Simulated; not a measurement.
# CO on Sr(110): change of the work function, part 2 of 6

Wanted: Δφ(θ) for CO/Sr(110), starting from the hollow site.

Plane-wave DFT, PBE, built-in PAW (the session's first sound run).

So far, work function, upper face (eV): step 2 (the clean slab) 2.60.

**3. Adsorbate added, k-mesh 2×3×1, coverage 0.111 ML**

System of this step: CO/Sr(110). The cell holds 47 atoms: 45 Sr, 1 C and 1 O. Its edges and angles: a = 18.240 Å, b = 12.898 Å, c = 28.098 Å, α = 90.0°, β = 90.0°, γ = 90.0°. Vacuum lies along c.

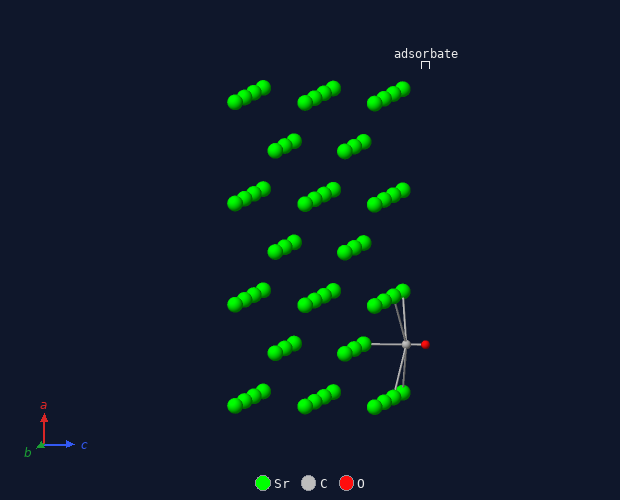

The cell of this step (strontium green, carbon light grey, oxygen red). Bonds to atoms that aren't drawn are left out. Some periodic images of atoms are drawn too.

The clean slab as it ended is repeated in the plane and the adsorbate is set on one face; the cell's size fixes the coverage, and the k-mesh shrinks with it to keep the sampling density about even. Adsorbate and upper layers relax, since the dipole depends on the height.

input.yaml

```yaml
crystal:
  lattice:
    - [18.24, 0.0, 0.0]
    - [0.0, 12.8976276888, 0.0]
    - [0.0, 0.0, 28.0982307947]
  atoms:
    - { symbol: Sr, position: [0.0, 0.0, 0.3203048642] }
    - { symbol: Sr, position: [0.1666666667, 0.1666666667, 0.3968080658] }
    - { symbol: Sr, position: [0.0, 0.0, 0.4711283485] }
    - { symbol: Sr, position: [0.1666666667, 0.1666666667, 0.5464648927] }
    - { symbol: Sr, position: [0.0, 0.0, 0.620616683] }
    - { symbol: Sr, position: [0.0, 0.3333333333, 0.3203048642] }
    - { symbol: Sr, position: [0.1666666667, 0.5, 0.3968080658] }
    - { symbol: Sr, position: [0.0, 0.3333333333, 0.4711283485] }
    - { symbol: Sr, position: [0.1666666667, 0.5, 0.5464648927] }
    - { symbol: Sr, position: [0.0, 0.3333333333, 0.620616683] }
    - { symbol: Sr, position: [0.0, 0.6666666667, 0.3203048642] }
    - { symbol: Sr, position: [0.1666666667, 0.8333333333, 0.3968080658] }
    - { symbol: Sr, position: [0.0, 0.6666666667, 0.4711283485] }
    - { symbol: Sr, position: [0.1666666667, 0.8333333333, 0.5464648927] }
    - { symbol: Sr, position: [0.0, 0.6666666667, 0.620616683] }
    - { symbol: Sr, position: [0.3333333333, 0.0, 0.3203048642] }
    - { symbol: Sr, position: [0.5, 0.1666666667, 0.3968080658] }
    - { symbol: Sr, position: [0.3333333333, 0.0, 0.4711283485] }
    - { symbol: Sr, position: [0.5, 0.1666666667, 0.5464648927] }
    - { symbol: Sr, position: [0.3333333333, 0.0, 0.620616683] }
    - { symbol: Sr, position: [0.3333333333, 0.3333333333, 0.3203048642] }
    - { symbol: Sr, position: [0.5, 0.5, 0.3968080658] }
    - { symbol: Sr, position: [0.3333333333, 0.3333333333, 0.4711283485] }
    - { symbol: Sr, position: [0.5, 0.5, 0.5464648927] }
    - { symbol: Sr, position: [0.3333333333, 0.3333333333, 0.620616683] }
    - { symbol: Sr, position: [0.3333333333, 0.6666666667, 0.3203048642] }
    - { symbol: Sr, position: [0.5, 0.8333333333, 0.3968080658] }
    - { symbol: Sr, position: [0.3333333333, 0.6666666667, 0.4711283485] }
    - { symbol: Sr, position: [0.5, 0.8333333333, 0.5464648927] }
    - { symbol: Sr, position: [0.3333333333, 0.6666666667, 0.620616683] }
    - { symbol: Sr, position: [0.6666666667, 0.0, 0.3203048642] }
    - { symbol: Sr, position: [0.8333333333, 0.1666666667, 0.3968080658] }
    - { symbol: Sr, position: [0.6666666667, 0.0, 0.4711283485] }
    - { symbol: Sr, position: [0.8333333333, 0.1666666667, 0.5464648927] }
    - { symbol: Sr, position: [0.6666666667, 0.0, 0.620616683] }
    - { symbol: Sr, position: [0.6666666667, 0.3333333333, 0.3203048642] }
    - { symbol: Sr, position: [0.8333333333, 0.5, 0.3968080658] }
    - { symbol: Sr, position: [0.6666666667, 0.3333333333, 0.4711283485] }
    - { symbol: Sr, position: [0.8333333333, 0.5, 0.5464648927] }
    - { symbol: Sr, position: [0.6666666667, 0.3333333333, 0.620616683] }
    - { symbol: Sr, position: [0.6666666667, 0.6666666667, 0.3203048642] }
    - { symbol: Sr, position: [0.8333333333, 0.8333333333, 0.3968080658] }
    - { symbol: Sr, position: [0.6666666667, 0.6666666667, 0.4711283485] }
    - { symbol: Sr, position: [0.8333333333, 0.8333333333, 0.5464648927] }
    - { symbol: Sr, position: [0.6666666667, 0.6666666667, 0.620616683] }
    - { symbol: C, position: [0.1666666667, 0.1666666667, 0.6384113977] }
    - { symbol: O, position: [0.1666666667, 0.1666666667, 0.6796951358] }
kpoints:
  mp_grid: { grid: [2, 3, 1] }
hamiltonian:
  xc: pbe
scf:
  occupations: { method: fermi_dirac, width: 0.1 }
  convergence: { dr2_threshold: 1.0e-08 }
efield:
  axis: 3
  dipole_correction: true
  ramp_position: 0.97
  ramp_width: 0.06
relax:
  f_tol: 0.02
  max_steps: 60
  constraints:
    - { sites: [0, 1, 5, 6, 10, 11, 15, 16, 20, 21, 25, 26, 30, 31, 35, 36, 40, 41] }
output:
  bader: true
  write_potential: true
  write_density: true
  volumetric_format: npy
```

Run with:

```bash
dft run input.yaml --threads 8 --pin off --max-ram 12288MiB --backend cpu --events-out ev --progress --plain --runs-dir out
```

Numbers of over 12 decimals in the logs are rounded to 6 here.

Log:

```text
[...]
Crystal: 47 atoms, lattice volume = 6610.185 Å³
Basis set: ecut = 420 eV, 129239 PW (Γ), exchange–correlation on 250×180×384 points (8 copies of the dense FFT grid, shifted against one another)
Bands: 277, of which v1, the nominal top of the filled ones, is band 230 counted from 1 (229 counted from 0)
Symmetry: 4 space group operations
[...]
k-points: 4 of 6
[...]
SCF iter   1: F=—  HF=-160296.848414 eV  |F-HF|=—  |Δ(HF+E_count)|=         —  Δρ=2.36e-3  dr2=8.07e0  ethr=1.77e-3  p=-0.255 e·Å  D=-6.99e-3 V/Å  ΔV_dip=0.20 eV  dr2_dipole=8.30e-1  V_vac-E_F(+/−)=2.44/2.25 eV  ⟨swp⟩=21.0  Hψ=8745  notcnv=0
[...]
SCF iter  11: F=-160296.379786 eV  HF=-160296.379786 eV  |F-HF|=1.60e-8  |Δ(HF+E_count)|=   8.35e-8  Δρ=2.11e-7  dr2=4.19e-9  ethr=2.17e-12  p=-0.019 e·Å  D=-5.18e-4 V/Å  ΔV_dip=0.01 eV  dr2_dipole=1.77e-11  V_vac-E_F(+/−)=2.62/2.61 eV  ⟨swp⟩=20.0  Hψ=12735  notcnv=0
SCF 1 converged in 11 iterations: F = -160296.379786 eV  dr2 = 4.19e-9
[...]
relax step   1: F+E_penalty+E_count = -160296.37978591 eV  Δ(F+E_penalty+E_count) = +0.000e0 eV  max|allowed force component| = 2.073e0 eV/Å  Δτ_max = 0.0000 Å  (11 SCF iters, accepted)
[...]
SCF iter  10: F=-160296.450839 eV  HF=-160296.450839 eV  |F-HF|=9.66e-9  |Δ(HF+E_count)|=   2.20e-7  Δρ=1.48e-7  dr2=2.41e-9  ethr=2.17e-12  p=-0.037 e·Å  D=-1.02e-3 V/Å  ΔV_dip=0.03 eV  dr2_dipole=3.67e-11  V_vac-E_F(+/−)=2.63/2.61 eV  ⟨swp⟩=16.8  Hψ=11160  notcnv=0
SCF 2 converged in 10 iterations: F = -160296.450839 eV  dr2 = 2.41e-9
relax step   2: F+E_penalty+E_count = -160296.45083921 eV  Δ(F+E_penalty+E_count) = -7.105e-2 eV  max|allowed force component| = 4.368e-1 eV/Å  Δτ_max = 0.1858 Å  (10 SCF iters, accepted)
SCF iter   1: F=—  HF=-160296.495476 eV  |F-HF|=—  |Δ(HF+E_count)|=         —  Δρ=1.40e-3  dr2=2.14e-1  ethr=2.73e-4  p=-0.037 e·Å  D=-1.02e-3 V/Å  ΔV_dip=0.03 eV  dr2_dipole=1.40e-3  V_vac-E_F(+/−)=2.64/2.61 eV  ⟨swp⟩=16.0  Hψ=4868  notcnv=0
[...]
SCF iter   9: F=-160296.475125 eV  HF=-160296.475125 eV  |F-HF|=6.58e-9  |Δ(HF+E_count)|=   4.29e-8  Δρ=1.66e-7  dr2=3.98e-9  ethr=2.17e-12  p=-0.045 e·Å  D=-1.23e-3 V/Å  ΔV_dip=0.03 eV  dr2_dipole=8.70e-11  V_vac-E_F(+/−)=2.64/2.61 eV  ⟨swp⟩=16.5  Hψ=11141  notcnv=0
SCF 3 converged in 9 iterations: F = -160296.475125 eV  dr2 = 3.98e-9
relax step   3: F+E_penalty+E_count = -160296.47512508 eV  Δ(F+E_penalty+E_count) = -2.429e-2 eV  max|allowed force component| = 1.716e-1 eV/Å  Δτ_max = 0.0802 Å  (9 SCF iters, accepted)
[... from here on, the SCF cycles and remarks between the steps are left out ...]
relax step   4: F+E_penalty+E_count = -160296.49109877 eV  Δ(F+E_penalty+E_count) = -1.597e-2 eV  max|allowed force component| = 8.101e-2 eV/Å  Δτ_max = 0.0791 Å  (10 SCF iters, accepted)
relax step   5: F+E_penalty+E_count = -160296.53331544 eV  Δ(F+E_penalty+E_count) = -4.222e-2 eV  max|allowed force component| = 2.261e-1 eV/Å  Δτ_max = 0.1966 Å  (10 SCF iters, accepted)
relax step   6: F+E_penalty+E_count = -160296.59448133 eV  Δ(F+E_penalty+E_count) = -6.117e-2 eV  max|allowed force component| = 5.614e-1 eV/Å  Δτ_max = 0.1951 Å  (11 SCF iters, accepted)
relax step   7: F+E_penalty+E_count = -160296.67187503 eV  Δ(F+E_penalty+E_count) = -7.739e-2 eV  max|allowed force component| = 8.637e-1 eV/Å  Δτ_max = 0.1952 Å  (11 SCF iters, accepted)
relax step   8: F+E_penalty+E_count = -160296.78465566 eV  Δ(F+E_penalty+E_count) = -1.128e-1 eV  max|allowed force component| = 5.255e-1 eV/Å  Δτ_max = 0.1940 Å  (11 SCF iters, accepted)
relax step   9: F+E_penalty+E_count = -160296.91697011 eV  Δ(F+E_penalty+E_count) = -1.323e-1 eV  max|allowed force component| = 9.866e-1 eV/Å  Δτ_max = 0.1951 Å  (10 SCF iters, accepted)
relax step  10: F+E_penalty+E_count = -160296.99088185 eV  Δ(F+E_penalty+E_count) = -7.391e-2 eV  max|allowed force component| = 6.844e-1 eV/Å  Δτ_max = 0.1945 Å  (11 SCF iters, accepted)
relax step  11: F+E_penalty+E_count = -160296.83331154 eV  Δ(F+E_penalty+E_count) = +1.576e-1 eV  max|allowed force component| = 1.458e0 eV/Å  Δτ_max = 0.1953 Å  (10 SCF iters, rejected (line search))
relax step  12: F+E_penalty+E_count = -160296.98162545 eV  Δ(F+E_penalty+E_count) = +9.256e-3 eV  max|allowed force component| = 6.834e-1 eV/Å  Δτ_max = 0.0958 Å  (10 SCF iters, rejected (line search))
relax step  13: F+E_penalty+E_count = -160297.01291479 eV  Δ(F+E_penalty+E_count) = -2.203e-2 eV  max|allowed force component| = 5.741e-2 eV/Å  Δτ_max = 0.0465 Å  (9 SCF iters, accepted)
relax step  14: F+E_penalty+E_count = -160297.01635514 eV  Δ(F+E_penalty+E_count) = -3.440e-3 eV  max|allowed force component| = 2.228e-2 eV/Å  Δτ_max = 0.0690 Å  (10 SCF iters, accepted)
relax step  15: F+E_penalty+E_count = -160297.01777349 eV  Δ(F+E_penalty+E_count) = -1.418e-3 eV  max|allowed force component| = 3.646e-2 eV/Å  Δτ_max = 0.0197 Å  (8 SCF iters, accepted)
SCF iter   1: F=—  HF=-160297.018517 eV  |F-HF|=—  |Δ(HF+E_count)|=         —  Δρ=6.26e-5  dr2=9.71e-4  ethr=3.52e-7  p=0.005 e·Å  D=1.45e-4 V/Å  ΔV_dip=-0.00 eV  dr2_dipole=7.42e-5  V_vac-E_F(+/−)=2.60/2.60 eV  ⟨swp⟩=15.0  Hψ=4631  notcnv=0
[...]
SCF iter   7: F=-160297.017864 eV  HF=-160297.017864 eV  |F-HF|=8.73e-10  |Δ(HF+E_count)|=   7.74e-9  Δρ=8.07e-8  dr2=1.22e-9  ethr=2.17e-12  p=0.005 e·Å  D=1.38e-4 V/Å  ΔV_dip=-0.00 eV  dr2_dipole=4.58e-12  V_vac-E_F(+/−)=2.60/2.60 eV  ⟨swp⟩=11.8  Hψ=8078  notcnv=0
SCF 16 converged in 7 iterations: F = -160297.017864 eV  dr2 = 1.22e-9
relax step  16: F+E_penalty+E_count = -160297.01786401 eV  Δ(F+E_penalty+E_count) = -9.052e-5 eV  max|allowed force component| = 3.088e-3 eV/Å  Δτ_max = 0.0034 Å  (7 SCF iters, accepted)
NSCF: frozen V_eff on 4 k-points
[...]
SCF converged after 7 iterations
Free energy (F): -160297.017864 eV
[...]
Internal energy: -160294.877900 eV  (E = F + TS)
E sigma→0 (E₀):  -160295.947882 eV
Entropy (-TS):   -2.139964 eV (-45.531 meV/atom)
Fermi energy:    0.366347 eV
Dipole field:    D = 0.000137 V/Å  (p = 0.005021 e·Å, saw-weighted, corrected)
Work function:   Φ+ = 2.5986 eV   Φ− = 2.6024 eV
[...]
--- Forces (eV/Å), atoms counted from 1 ---
  atom   1  Sr    -0.00916250     0.00138779     0.02703771
  atom   2  Sr     0.00000000     0.00000000    -0.37448722
  atom   3  Sr     0.00014044    -0.00003721     0.00001150
  atom   4  Sr     0.00000000     0.00000000    -0.00120675
  atom   5  Sr     0.00002142     0.00013740     0.00017868
  atom   6  Sr    -0.00916250    -0.00138779     0.02703771
  atom   7  Sr     0.00000000    -0.02445115    -0.14582412
  atom   8  Sr     0.00014044     0.00003721     0.00001150
  atom   9  Sr     0.00000000    -0.00034094     0.00025535
  atom  10  Sr     0.00002142    -0.00013740     0.00017868
  atom  11  Sr    -0.00634648     0.00000000     0.03973845
  atom  12  Sr     0.00000000     0.02445115    -0.14582412
  atom  13  Sr     0.00001232     0.00000000     0.00015878
  atom  14  Sr     0.00000000     0.00034094     0.00025535
  atom  15  Sr     0.00024046     0.00000000     0.00004250
  atom  16  Sr     0.00916250     0.00138779     0.02703771
  atom  17  Sr     0.03605194     0.00000000     0.05190182
  atom  18  Sr    -0.00014044    -0.00003721     0.00001150
  atom  19  Sr    -0.00060232     0.00000000     0.00063191
  atom  20  Sr    -0.00002142     0.00013740     0.00017868
  atom  21  Sr     0.00916250    -0.00138779     0.02703771
  atom  22  Sr     0.04737527     0.00415718     0.03426912
  atom  23  Sr    -0.00014044     0.00003721     0.00001150
  atom  24  Sr    -0.00008950     0.00003490     0.00022741
  atom  25  Sr    -0.00002142    -0.00013740     0.00017868
  atom  26  Sr     0.00634648     0.00000000     0.03973845
  atom  27  Sr     0.04737527    -0.00415718     0.03426912
  atom  28  Sr    -0.00001232     0.00000000     0.00015878
  atom  29  Sr    -0.00008950    -0.00003490     0.00022741
  atom  30  Sr    -0.00024046     0.00000000     0.00004250
  atom  31  Sr     0.00000000     0.00155110     0.08104262
  atom  32  Sr    -0.03605194     0.00000000     0.05190182
  atom  33  Sr     0.00000000    -0.00012222    -0.00019567
  atom  34  Sr     0.00060232     0.00000000     0.00063191
  atom  35  Sr     0.00000000    -0.00000374    -0.00000206
  atom  36  Sr     0.00000000    -0.00155110     0.08104262
  atom  37  Sr    -0.04737527     0.00415718     0.03426912
  atom  38  Sr     0.00000000     0.00012222    -0.00019567
  atom  39  Sr     0.00008950     0.00003490     0.00022741
  atom  40  Sr     0.00000000     0.00000374    -0.00000206
  atom  41  Sr     0.00000000     0.00000000     0.07454115
  atom  42  Sr    -0.04737527    -0.00415718     0.03426912
  atom  43  Sr     0.00000000     0.00000000     0.00002629
  atom  44  Sr     0.00008950    -0.00003490     0.00022741
  atom  45  Sr     0.00000000     0.00000000    -0.00022647
  atom  46  C      0.00000000     0.00000000     0.00205658
  atom  47  O      0.00000000     0.00000000    -0.00308782
  max |Σ_I F_I| component: 1.26e-5 eV/Å
--- Band table (eV) ---
  k-point 0: bands = [... 226 lower, 0.2886, 0.2972, 0.3232, 0.3367, 0.3767, 0.4082, 0.4261, 0.5057, ... 43 higher]
  k-point 1: bands = [... 226 lower, 0.2166, 0.3597, 0.3726, 0.3793, 0.3893, 0.3951, 0.4518, 0.4995, ... 43 higher]
  k-point 2: bands = [... 226 lower, 0.3836, 0.3886, 0.3892, 0.4050, 0.4177, 0.4293, 0.4340, 0.4453, ... 43 higher]
  k-point 3: bands = [... 226 lower, 0.2386, 0.2566, 0.3234, 0.3372, 0.3840, 0.4484, 0.4568, 0.4626, ... 43 higher]
--- Relaxed structure (16 steps of the walk, 14 accepted, 0 SCFs on fresh bases) ---
  F+E_penalty+E_count = -160297.01786401 eV   max|allowed force component| = 3.088e-3 eV/Å
  atoms:
    - { symbol: Sr, position: [1.6666660959142907e-11, 1.6666660959142907e-11, 0.320305] }
    - { symbol: Sr, position: [0.166667, 0.166667, 0.396808] }
    - { symbol: Sr, position: [-0.00253939, -0.00169422, 0.470094] }
    - { symbol: Sr, position: [0.166667, 0.166667, 0.529995] }
    - { symbol: Sr, position: [0.063292, 0.027292, 0.633028] }
    - { symbol: Sr, position: [1.6666660959142907e-11, 0.333333, 0.320305] }
    - { symbol: Sr, position: [0.166667, 0.500000, 0.396808] }
    - { symbol: Sr, position: [-0.00253939, 0.335028, 0.470094] }
    - { symbol: Sr, position: [0.166667, 0.500073, 0.538585] }
    - { symbol: Sr, position: [0.063292, 0.306041, 0.633028] }
    - { symbol: Sr, position: [1.6666660959142907e-11, 0.666667, 0.320305] }
    - { symbol: Sr, position: [0.166667, 0.833333, 0.396808] }
    - { symbol: Sr, position: [-0.00114127, 0.666667, 0.470360] }
    - { symbol: Sr, position: [0.166667, 0.833260, 0.538585] }
    - { symbol: Sr, position: [0.033504, 0.666667, 0.625015] }
    - { symbol: Sr, position: [0.333333, 1.6666660959142907e-11, 0.320305] }
    - { symbol: Sr, position: [0.500000, 0.166667, 0.396808] }
    - { symbol: Sr, position: [0.335873, -0.00169422, 0.470094] }
    - { symbol: Sr, position: [0.487376, 0.166667, 0.554578] }
    - { symbol: Sr, position: [0.270041, 0.027292, 0.633028] }
    - { symbol: Sr, position: [0.333333, 0.333333, 0.320305] }
    - { symbol: Sr, position: [0.500000, 0.500000, 0.396808] }
    - { symbol: Sr, position: [0.335873, 0.335028, 0.470094] }
    - { symbol: Sr, position: [0.489395, 0.500003, 0.553271] }
    - { symbol: Sr, position: [0.270041, 0.306041, 0.633028] }
    - { symbol: Sr, position: [0.333333, 0.666667, 0.320305] }
    - { symbol: Sr, position: [0.500000, 0.833333, 0.396808] }
    - { symbol: Sr, position: [0.334475, 0.666667, 0.470360] }
    - { symbol: Sr, position: [0.489395, 0.833330, 0.553271] }
    - { symbol: Sr, position: [0.299829, 0.666667, 0.625015] }
    - { symbol: Sr, position: [0.666667, 1.6666660959142907e-11, 0.320305] }
    - { symbol: Sr, position: [0.833333, 0.166667, 0.396808] }
    - { symbol: Sr, position: [0.666667, 0.000243156, 0.475006] }
    - { symbol: Sr, position: [0.845957, 0.166667, 0.554578] }
    - { symbol: Sr, position: [0.666667, 0.000202943, 0.620567] }
    - { symbol: Sr, position: [0.666667, 0.333333, 0.320305] }
    - { symbol: Sr, position: [0.833333, 0.500000, 0.396808] }
    - { symbol: Sr, position: [0.666667, 0.333090, 0.475006] }
    - { symbol: Sr, position: [0.843939, 0.500003, 0.553271] }
    - { symbol: Sr, position: [0.666667, 0.333130, 0.620567] }
    - { symbol: Sr, position: [0.666667, 0.666667, 0.320305] }
    - { symbol: Sr, position: [0.833333, 0.833333, 0.396808] }
    - { symbol: Sr, position: [0.666667, 0.666667, 0.474570] }
    - { symbol: Sr, position: [0.843939, 0.833330, 0.553271] }
    - { symbol: Sr, position: [0.666667, 0.666667, 0.620683] }
    - { symbol: C, position: [0.166667, 0.166667, 0.614057] }
    - { symbol: O, position: [0.166667, 0.166667, 0.663828] }
--- Bader charges: 47 sites ---
  site symbol  charge [e]  shift [e]
     0     Sr     -0.2007     0.0000
     1     Sr      0.0843     0.0000
     2     Sr      0.0520     0.0000
     3     Sr      0.5922     0.0002
     4     Sr      0.5000     0.0000
     5     Sr     -0.2007     0.0000
     6     Sr      0.1549     0.0000
     7     Sr      0.0520     0.0000
     8     Sr      0.0168     0.0000
     9     Sr      0.5000     0.0000
    10     Sr     -0.1919     0.0000
    11     Sr      0.1549     0.0000
    12     Sr      0.1641     0.0000
    13     Sr      0.0168     0.0000
    14     Sr     -0.2053     0.0000
    15     Sr     -0.2007     0.0000
    16     Sr      0.1519     0.0000
    17     Sr      0.0520     0.0000
    18     Sr      0.0868     0.0000
    19     Sr      0.5000     0.0000
    20     Sr     -0.2007     0.0000
    21     Sr      0.1197     0.0000
    22     Sr      0.0520     0.0000
    23     Sr      0.0995     0.0000
    24     Sr      0.5000     0.0000
    25     Sr     -0.1919     0.0000
    26     Sr      0.1196     0.0000
    27     Sr      0.1641     0.0000
    28     Sr      0.0996     0.0000
    29     Sr     -0.2053     0.0000
    30     Sr     -0.1863     0.0000
    31     Sr      0.1519     0.0000
    32     Sr      0.2142     0.0000
    33     Sr      0.0868     0.0000
    34     Sr     -0.2810     0.0000
    35     Sr     -0.1863     0.0000
    36     Sr      0.1196     0.0000
    37     Sr      0.2142     0.0000
    38     Sr      0.0996     0.0000
    39     Sr     -0.2810     0.0000
    40     Sr     -0.1948     0.0000
    41     Sr      0.1196     0.0000
    42     Sr      0.1981     0.0000
    43     Sr      0.0996     0.0000
    44     Sr     -0.2477     0.0000
    45      C     -1.2438     0.0052
    46      O     -1.3184     0.0054
  estimated error of the sums over rays = 5.0e-4 e
```

The job ended after 49 min (8 threads of Arm Neoverse V2, shared host; peak memory 11 GiB; 6.3 h of CPU time).

[end of part 2 of 6]

[Logs are printed without paths, hosts, clocks, repeated set-up lines and the standing remarks that a program may print on its own settings, such as how far it seeks lower states.]

[Hosts, paths, dates, database ids (printed as entryN), source tags and the programs' standing remarks are cut or masked in the printed files.]

[Maps of the electrostatic potential energy from the program leave out the sawtooth potential of an applied field or a dipole correction, so their vacuum need not be flat; planar profiles and work functions include it.]
